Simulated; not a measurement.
# SnCl₂: zone-centre modes as displacements

A single layer of SnCl₂ with a hexagonal cell, 3.0 Å from its lowest to its highest nuclei. Drawn are two of the zone-centre modes. The arrows give direction and relative size of each atom's displacement. Modes computed with LDA by linear response (a plane-wave cutoff of 420 eV and 6 × 6 × 1 k-points).

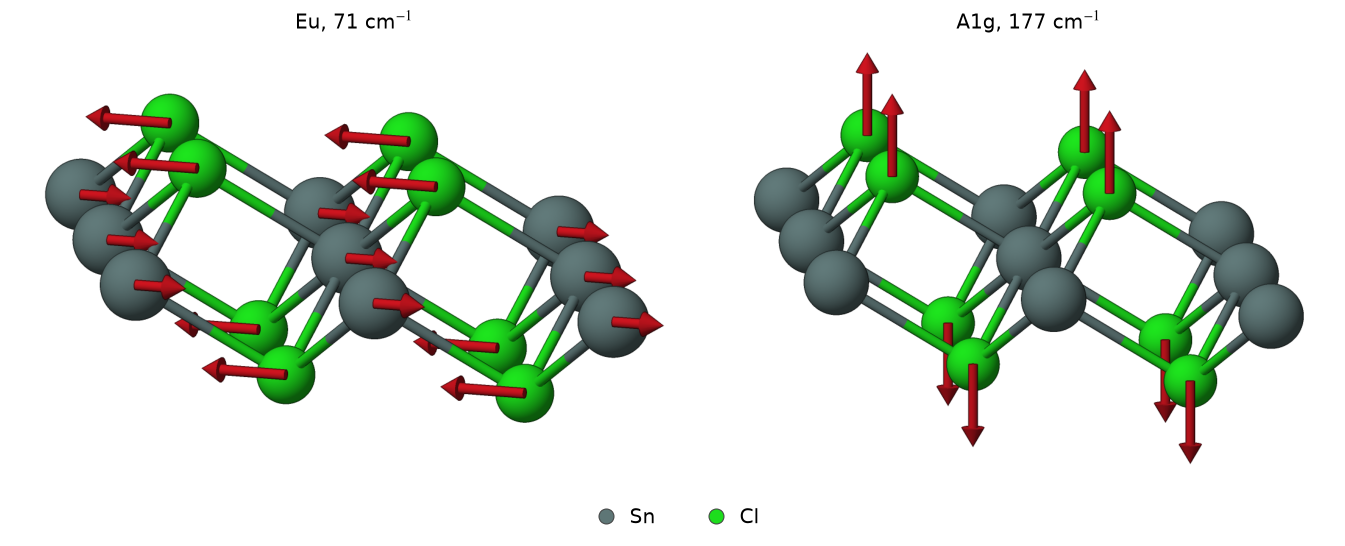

The Eu mode at 71 cm⁻¹ is twofold, so the motion can also point elsewhere; in it Cl has 63 % of the kinetic energy. The A1g mode at 177 cm⁻¹: only Cl atoms move. It absorbs no infrared light.

Run time: 95 s on 2 threads of Arm Neoverse V1, shared host (DFPT phonons, LDA, SnCl2, 3 atoms, k-mesh 6×6×1, cutoff 420 eV).
